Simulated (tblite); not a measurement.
## Geometry relaxation, with input and output: C5H8OS2Si (part 1 of 2)

- system: C5H8OS2Si, SMILES CSc1cc(O[SiH3])cs1
- method: GFN2-xTB geometry optimisation, gas phase (tblite 0.8.0)

It belongs to a series of runs on one base structure; here: constitutional isomer.

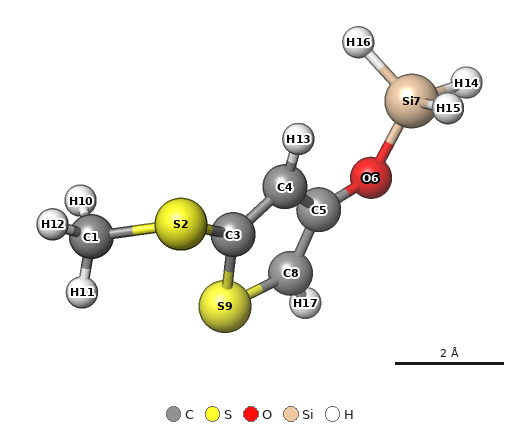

Fig. 1: The starting structure (ball-and-stick view, seen at a tilt; atoms are numbered from 1 in the order of the input).

**The input**
```
{"job": {"kind": "relax", "xc": "GFN2-xTB", "basis": "xTB"}, "charge": 0, "multiplicity": 1}
C     -3.658000     0.381600    -0.068100
S     -2.446700     0.532500     1.244100
C     -1.050600    -0.295600     0.543100
C      0.219100     0.231700     0.482700
C      1.143900    -0.672000    -0.124500
O      2.463600    -0.526600    -0.374400
Si     3.364900     0.808500     0.040500
C      0.536400    -1.834700    -0.517600
S     -1.128900    -1.863100    -0.134300
H     -3.266400     0.757600    -1.007500
H     -3.989600    -0.655100    -0.194000
H     -4.547800     0.979500     0.195000
H      0.453800     1.204100     0.898500
H      4.777300     0.615200    -0.385900
H      3.323400     1.017400     1.517000
H      2.813800     2.017400    -0.607500
H      0.985000    -2.686300    -1.008600
```

The first line tells a small driver script what to run in tblite; the rest is the geometry in Å.

Run on 1 CPU thread, shared host.

Launch command:
```bash
OMP_NUM_THREADS=1 python <driver script> task.json out
```

**What the program printed**
```
step      E/eV     max force
  0    -737.46110    1.251
  1    -737.52787    0.818
  2    -737.56590    0.424
  3    -737.58202    0.362
  4    -737.59742    0.335
  5    -737.61016    0.344
  6    -737.62335    0.296
  7    -737.63378    0.258
  8    -737.64037    0.202
  9    -737.64410    0.174
 10    -737.64776    0.182
 11    -737.65192    0.224
 12    -737.65520    0.191
 13    -737.65700    0.086
 14    -737.65791    0.081
 15    -737.65861    0.076
 16    -737.65936    0.095
 17    -737.66005    0.083
 18    -737.66057    0.048
 19    -737.66088    0.036
 20    -737.66111    0.045
 21    -737.66136    0.043
 22    -737.66169    0.058
 23    -737.66212    0.074
 24    -737.66264    0.072
 25    -737.66332    0.071
 26    -737.66433    0.092
 27    -737.66576    0.101
 28    -737.66726    0.086
 29    -737.66837    0.082
 30    -737.66919    0.062
 31    -737.66980    0.053
 32    -737.67053    0.070
 33    -737.67138    0.068
 34    -737.67225    0.085
 35    -737.67313    0.080
 36    -737.67411    0.073
 37    -737.67515    0.075
 38    -737.67592    0.052
 39    -737.67631    0.050
 40    -737.67652    0.036
 41    -737.67675    0.041
 42    -737.67703    0.041
 43    -737.67732    0.041
 44    -737.67761    0.045
 45    -737.67794    0.044
 46    -737.67839    0.046
 47    -737.67894    0.059
 48    -737.67950    0.066
 49    -737.68004    0.082
 50    -737.68064    0.087
 51    -737.68133    0.072
 52    -737.68212    0.063
 53    -737.68263    0.054
 54    -737.68300    0.058
 55    -737.68345    0.061
 56    -737.68411    0.068
 57    -737.68488    0.077
 58    -737.68555    0.110
 59    -737.68606    0.062
 60    -737.68681    0.056
 61    -737.68827    0.068
 62    -737.68887    0.055
 63    -737.68954    0.052
 64    -737.68997    0.048
 65    -737.69046    0.055
 66    -737.69088    0.049
 67    -737.69119    0.047
 68    -737.69142    0.050
 69    -737.69173    0.053
 70    -737.69223    0.070
 71    -737.69288    0.064
 72    -737.69357    0.060
 73    -737.69425    0.068
 74    -737.69499    0.098
 75    -737.69564    0.127
 76    -737.69701    0.080
 77    -737.69879    0.046
 78    -737.69995    0.072
 79    -737.70059    0.078
 80    -737.70156    0.083
 81    -737.70296    0.084
 82    -737.70329    0.164
 83    -737.70486    0.089
 84    -737.70547    0.066
 85    -737.70623    0.060
 86    -737.70666    0.070
 87    -737.70734    0.062
 88    -737.70784    0.055
 89    -737.70838    0.057
 90    -737.70882    0.045
 91    -737.70915    0.038
 92    -737.70934    0.034
 93    -737.70944    0.050
 94    -737.70958    0.033
 95    -737.70971    0.022
 96    -737.70982    0.021
 97    -737.70988    0.019
 98    -737.70998    0.020
 99    -737.71007    0.025
100    -737.71014    0.021
101    -737.71020    0.018
102    -737.71026    0.022
103    -737.71033    0.022
104    -737.71045    0.034
105    -737.71064    0.048
106    -737.71087    0.049
107    -737.71107    0.033
108    -737.71124    0.028
109    -737.71138    0.029
110    -737.71151    0.029
111    -737.71162    0.023
112    -737.71167    0.014
113    -737.71170    0.013
114    -737.71174    0.012
115    -737.71178    0.012
116    -737.71180    0.008
```

**Trajectory as extended XYZ (Å, eV, eV/Å), 13 of the 117 frames kept, from step=0 to step=116**
```
17
Properties=species:S:1:pos:R:3:forces:R:3 step=0 energy=-737.46110
C    -3.6580    0.3816   -0.0681   -1.0270  -0.1440  -0.4840
S    -2.4467    0.5325    1.2441    0.4410   0.0030   0.3090
C    -1.0506   -0.2956    0.5431    0.3860   0.9100   0.0930
C     0.2191    0.2317    0.4827   -0.0460  -0.2180   0.0950
C     1.1439   -0.6720   -0.1245   -0.2540  -0.3750  -0.1300
O     2.4636   -0.5266   -0.3744    0.3140   1.1200   0.4600
Si    3.3649    0.8085    0.0405    0.2300   0.1010   0.2020
C     0.5364   -1.8347   -0.5176    0.1250  -0.1420  -0.0730
S    -1.1289   -1.8631   -0.1343   -0.2780  -0.5530  -0.2020
H    -3.2664    0.7576   -1.0075    0.1520   0.0170  -0.0080
H    -3.9896   -0.6551   -0.1940    0.2240   0.1460   0.0850
H    -4.5478    0.9795    0.1950    0.5300  -0.1860   0.0920
H     0.4538    1.2041    0.8985    0.0620  -0.2910  -0.2230
H     4.7773    0.6152   -0.3859   -0.7250  -0.2790   0.0330
H     3.3234    1.0174    1.5170   -0.0530  -0.1430  -0.4390
H     2.8138    2.0174   -0.6075    0.0190  -0.2560   0.0590
H     0.9850   -2.6863   -1.0086   -0.0990   0.2900   0.1310
17
Properties=species:S:1:pos:R:3:forces:R:3 step=10 energy=-737.64776
C    -3.6635    0.3675   -0.0845    0.0960   0.0130   0.0600
S    -2.4221    0.5462    1.2395   -0.0180  -0.0040  -0.0220
C    -1.0517   -0.2630    0.5153    0.0570  -0.0740  -0.0210
C     0.2204    0.2172    0.4852    0.0640  -0.0380  -0.0330
C     1.1378   -0.6856   -0.1146    0.0660   0.0260  -0.0450
O     2.4436   -0.4319   -0.3112   -0.0080  -0.0300   0.0260
Si    3.3466    0.8722    0.0821   -0.0560   0.0200   0.0030
C     0.5446   -1.8445   -0.5199   -0.0380   0.0000  -0.0110
S    -1.1368   -1.8704   -0.1634   -0.0230   0.1430   0.0380
H    -3.2504    0.7486   -1.0113    0.0150   0.0140  -0.0390
H    -3.9542   -0.6712   -0.1874    0.0120  -0.0730   0.0180
H    -4.5058    0.9704    0.2287   -0.1050   0.0220  -0.0080
H     0.5172    1.1810    0.8554   -0.0740   0.0080   0.0160
H     4.6507    0.4699   -0.4256   -0.1060  -0.0540   0.0000
H     3.3217    1.0336    1.5429    0.0090   0.0910  -0.1250
H     2.8058    2.0527   -0.6135    0.0780  -0.0740   0.1470
H     0.9890   -2.6807   -1.0193    0.0320   0.0090  -0.0040
17
Properties=species:S:1:pos:R:3:forces:R:3 step=19 energy=-737.66088
C    -3.6568    0.3625   -0.0810    0.0230  -0.0010   0.0190
S    -2.4148    0.5587    1.2368   -0.0010   0.0130  -0.0020
C    -1.0477   -0.2568    0.5104   -0.0110  -0.0280   0.0030
C     0.2255    0.2187    0.4826   -0.0130   0.0110  -0.0170
C     1.1377   -0.6859   -0.1193    0.0050   0.0150   0.0100
O     2.4446   -0.4421   -0.3002    0.0020   0.0100   0.0120
Si    3.3423    0.8648    0.0861    0.0050   0.0150  -0.0010
C     0.5389   -1.8395   -0.5323   -0.0040   0.0130   0.0200
S    -1.1430   -1.8555   -0.1754   -0.0130   0.0310  -0.0120
H    -3.2476    0.7454   -1.0104   -0.0110  -0.0140  -0.0120
H    -3.9294   -0.6838   -0.1747    0.0090  -0.0120  -0.0070
H    -4.5133    0.9540    0.2239   -0.0230  -0.0200  -0.0030
H     0.5068    1.1851    0.8573    0.0090  -0.0060   0.0090
H     4.6153    0.4100   -0.4442   -0.0020   0.0000   0.0100
H     3.3248    1.0868    1.5337    0.0260  -0.0130  -0.0090
H     2.8181    2.0662   -0.5713    0.0200  -0.0260  -0.0100
H     0.9916   -2.6766   -1.0235   -0.0210   0.0130  -0.0110
17
Properties=species:S:1:pos:R:3:forces:R:3 step=29 energy=-737.66837
C    -3.6626    0.3249   -0.0812    0.0210  -0.0150   0.0200
S    -2.4283    0.6143    1.2252   -0.0170   0.0110  -0.0330
C    -1.0642   -0.2128    0.5091   -0.0200  -0.0180  -0.0190
C     0.2156    0.2433    0.5013   -0.0160   0.0190   0.0100
C     1.1206   -0.6647   -0.1064    0.0330   0.0090   0.0750
O     2.4352   -0.4416   -0.2550    0.0290  -0.0070  -0.0250
Si    3.3752    0.8468    0.0900    0.0100   0.0120  -0.0120
C     0.5074   -1.8032   -0.5416    0.0080   0.0620  -0.0460
S    -1.1816   -1.7901   -0.2201    0.0070   0.0170   0.0350
H    -3.2759    0.7133   -1.0186   -0.0380  -0.0020  -0.0010
H    -3.8543   -0.7409   -0.1528   -0.0440  -0.0080  -0.0180
H    -4.5604    0.8585    0.2108   -0.0030  -0.0140   0.0020
H     0.4995    1.1994    0.8982    0.0620   0.0060   0.0130
H     4.6343    0.3505   -0.4411   -0.0360  -0.0090  -0.0010
H     3.4156    1.1048    1.5325   -0.0330  -0.0210  -0.0330
H     2.8767    2.0453   -0.5946    0.0160  -0.0490   0.0230
H     0.9402   -2.6360   -1.0569    0.0210   0.0080   0.0100
17
Properties=species:S:1:pos:R:3:forces:R:3 step=39 energy=-737.67631
C    -3.6881    0.2776   -0.0868   -0.0040   0.0000   0.0010
S    -2.4509    0.6717    1.1890    0.0050   0.0020  -0.0110
C    -1.0649   -0.1523    0.5108   -0.0140   0.0140  -0.0170
C     0.2251    0.2794    0.5381   -0.0130   0.0050  -0.0220
C     1.1176   -0.6347   -0.0810    0.0140  -0.0190   0.0440
O     2.4384   -0.4507   -0.2186    0.0110   0.0050  -0.0250
Si    3.4122    0.8188    0.0876    0.0090   0.0040   0.0010
C     0.4875   -1.7450   -0.5592    0.0220  -0.0060   0.0040
S    -1.2007   -1.7134   -0.2476    0.0080   0.0120  -0.0170
H    -3.3456    0.6731   -1.0382   -0.0320  -0.0020  -0.0070
H    -3.8245   -0.7979   -0.1443    0.0030  -0.0040   0.0280
H    -4.6130    0.7581    0.2136    0.0090   0.0160   0.0100
H     0.5388    1.2167    0.9592   -0.0200  -0.0150   0.0060
H     4.6472    0.2746   -0.4514   -0.0080   0.0040   0.0120
H     3.4598    1.0978    1.5240   -0.0010   0.0010   0.0010
H     2.9339    2.0113   -0.6158    0.0100  -0.0010   0.0030
H     0.9202   -2.5731   -1.0806    0.0030  -0.0180  -0.0110
17
Properties=species:S:1:pos:R:3:forces:R:3 step=48 energy=-737.67950
C    -3.7108    0.2593   -0.0811   -0.0070   0.0060  -0.0080
S    -2.4477    0.7151    1.1450    0.0120   0.0270  -0.0030
C    -1.0653   -0.1221    0.4771   -0.0230   0.0000   0.0470
C     0.2303    0.2887    0.5485   -0.0220   0.0230  -0.0580
C     1.1237   -0.6273   -0.0665   -0.0020  -0.0110   0.0130
O     2.4451   -0.4511   -0.2039    0.0160  -0.0180   0.0200
Si    3.4332    0.8082    0.0915    0.0210   0.0110   0.0070
C     0.4904   -1.7290   -0.5596    0.0000   0.0030  -0.0560
S    -1.2041   -1.6752   -0.2947   -0.0260   0.0210   0.0060
H    -3.4185    0.6390   -1.0553    0.0140  -0.0080  -0.0060
H    -3.8147   -0.8203   -0.1033   -0.0260  -0.0260   0.0080
H    -4.6377    0.7232    0.2367   -0.0150   0.0070   0.0330
H     0.5379    1.2163    0.9950    0.0140  -0.0170  -0.0220
H     4.6598    0.2392   -0.4416   -0.0040   0.0120   0.0160
H     3.4799    1.0986    1.5250    0.0060   0.0060   0.0130
H     2.9760    2.0027   -0.6221    0.0020  -0.0030   0.0000
H     0.9154   -2.5532   -1.0921    0.0420  -0.0330  -0.0090
```

The GFN2-xTB geometry optimisation behind this (17 atoms in its input) took 1.1 s of wall time on one thread of Arm Neoverse V1, with a peak memory of 0.18 GiB. The machine was shared with other jobs, which can slow a run.
